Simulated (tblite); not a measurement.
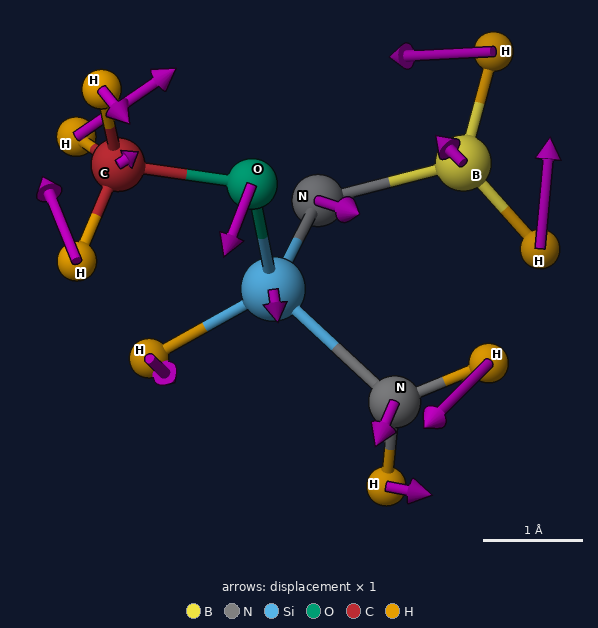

A relaxation of CH₈BN₂OSi (multiplicity 2). The starting structure is drawn; purple arrows show the displacements, at their true length. The two geometries are superimposed by the best rigid fit.

The picture is a ball-and-stick view, seen at a tilt.

All numbers below come from tblite, GFN2-xTB geometry optimisation, gas phase. 

What did the optimiser do to the structure, and how much energy did it gain?

The energy falls by 40.8 kcal/mol in 167 geometry steps. The largest moves after the best rigid fit, 1.37 Å, are those of H atoms. By element the largest moves are H 1.37 Å, O 0.81 Å, N 0.71 Å, B 0.47 Å, Si 0.36 Å, C 0.26 Å. Among the contacts that change: B–N 1.532 → 1.320 Å, O–Si 1.733 → 1.626 Å, N–Si 1.798 → 1.700 Å, H–N 1.040 → 1.008 Å. Among the angles between lasting bonds that change: B–N–Si 109.7° → 174.7°, Si–O–C 108.7° → 126.5°, Si–N–H 109.9° → 116.9°. Among other motions, groups turn about O–Si by about 45°, N–Si by about 35°. The run took 0.83 s on 1 thread of Arm Neoverse V2 (shared host).
